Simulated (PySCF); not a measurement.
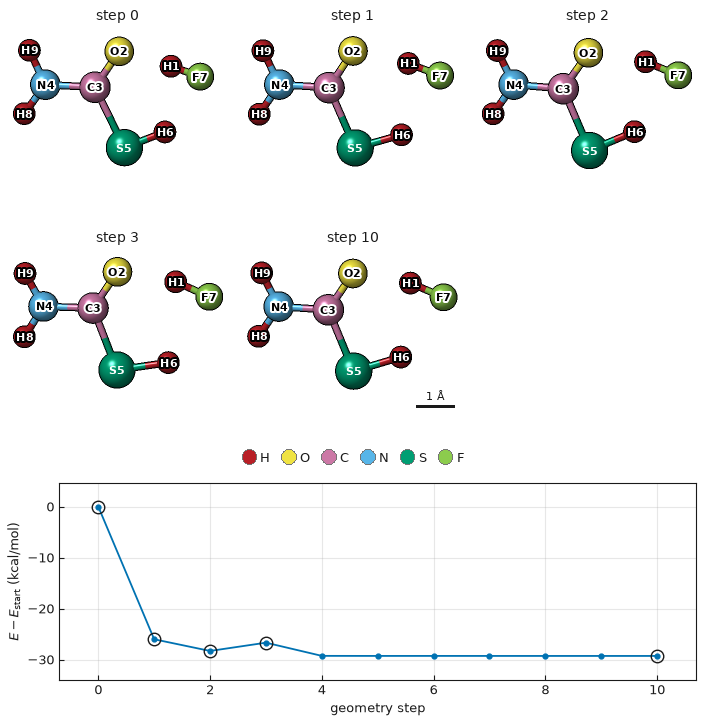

Frames of a relaxation of CH4FNOS (started from a transition state, displaced along its imaginary mode), marked on the history of the run. A ball-and-stick model, seen from a free direction.

These are results of PySCF, RKS PBE0-D4/def2-TZVP, density fitting, not measurements. 

Question: Describe the path.

Answer: The energy falls by 29.3 kcal/mol in 10 geometry steps. F7 moves most after the best rigid fit: 0.23 Å. By element the largest moves are F 0.23 Å, H 0.19 Å, S 0.16 Å, C 0.05 Å, N 0.05 Å, O 0.04 Å. Some distances before and after: S5–H6 1.193 → 1.349 Å, H1–F7 0.825 → 0.959 Å, H1–O2 1.438 → 1.565 Å, C3–S5 1.793 → 1.774 Å. Among the angles between lasting bonds that change: O2–C3–S5 120.6° → 124.3°, N4–C3–S5 116.5° → 113.6°, C3–N4–H8 124.8° → 122.1°. From step 0 to 1: F7 moves most (0.14 Å), energy −26.0 kcal/mol. From step 1 to 2: H6 moves most (0.10 Å), energy −2.29 kcal/mol. From step 2 to 3: H6 moves most (0.26 Å), energy +1.62 kcal/mol. From step 3 to 10: H6 moves most (0.16 Å), energy −2.60 kcal/mol.

| step | E − E(0), kcal/mol |
| --- | --- |
| 0 | 0.00 |
| 1 | -26.02 |
| 2 | -28.31 |
| 3 | -26.68 |
| 4 | -29.27 |
| 5 | -29.28 |
| 6 | -29.28 |
| 7 | -29.28 |
| 8 | -29.28 |
| 9 | -29.28 |
| 10 | -29.29 |

The PBE0-D4/def2-TZVP run behind this (9 atoms in its input) needed 2.7 min of wall time on 4 threads of Arm Neoverse V1. The host was shared with other jobs.
